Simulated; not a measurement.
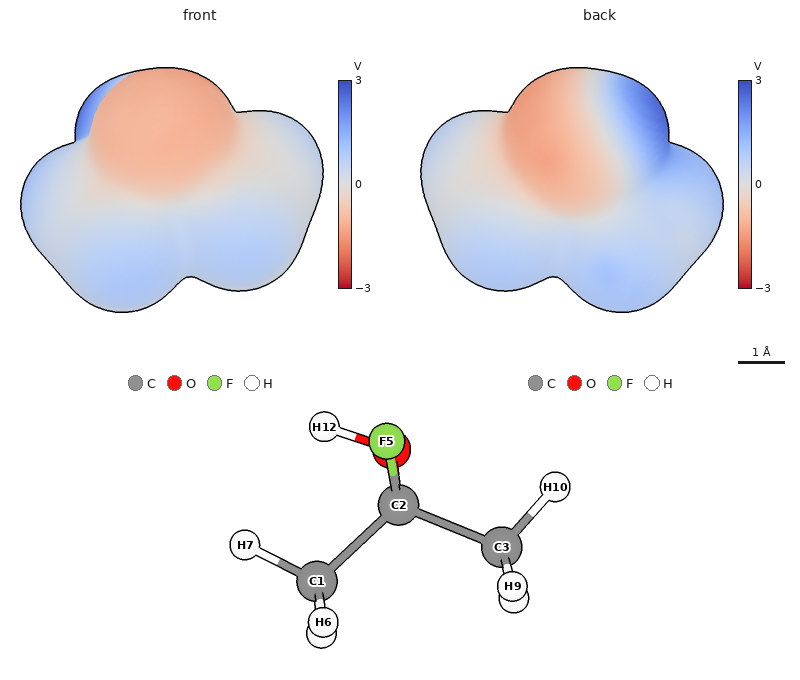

Figure 1: C3H7FO (SMILES CC(C)(O)F). The electrostatic potential painted on the density surface at 0.002 e/bohr³, seen from the front and from behind; the colour scale runs from red (negative) to blue (positive). The bare structure is drawn below in the same view.

Geometry: PBE0-D4/def2-TZVP.

Computed with RKS PBE0-D4/def2-TZVPP.

The calculation's input:

```
crystal:
  periodic: [false, false, false]
  atoms:
    - {symbol: C, position_ang: [-1.200907, 0.364242, -0.222499]}
    - {symbol: C, position_ang: [0.295589, 0.145414, -0.246605]}
    - {symbol: C, position_ang: [0.855801, -0.456895, 1.016212]}
    - {symbol: O, position_ang: [0.695829, -0.648110, -1.305519]}
    - {symbol: F, position_ang: [0.877236, 1.409424, -0.405985]}
    - {symbol: H, position_ang: [-1.479090, 1.019333, 0.603541]}
    - {symbol: H, position_ang: [-1.522953, 0.835824, -1.154579]}
    - {symbol: H, position_ang: [-1.717212, -0.590059, -0.110966]}
    - {symbol: H, position_ang: [0.634831, 0.186585, 1.867628]}
    - {symbol: H, position_ang: [1.936229, -0.560179, 0.914688]}
    - {symbol: H, position_ang: [0.420482, -1.441937, 1.187152]}
    - {symbol: H, position_ang: [0.281266, -0.318842, -2.109269]}
basis:
  gaussian: {orbitals: def2-TZVPP}
hamiltonian: {xc: pbe0, dispersion: d4}
output: {orbitals: {seedname: orbitals}}
```

Command:

```sh
dft run in.yaml --threads 4 --pin off --events-out ev --progress --plain --max-ram 10444MiB
```

> Which sites attract a positive test charge, and which a negative one?

A positive charge is drawn to the negative regions and a negative charge to the positive ones. The most negative region (about −1.3 V) lies over O4, the most positive (about +2.5 V) over H12. O4 is a likely acceptor of a hydrogen bond.

A run of the PBE0-D4/def2-TZVPP single point behind this (12 atoms in its input) needed 2.7 s on 4 threads of Arm Neoverse V1. The host was shared, and the program was a development build.
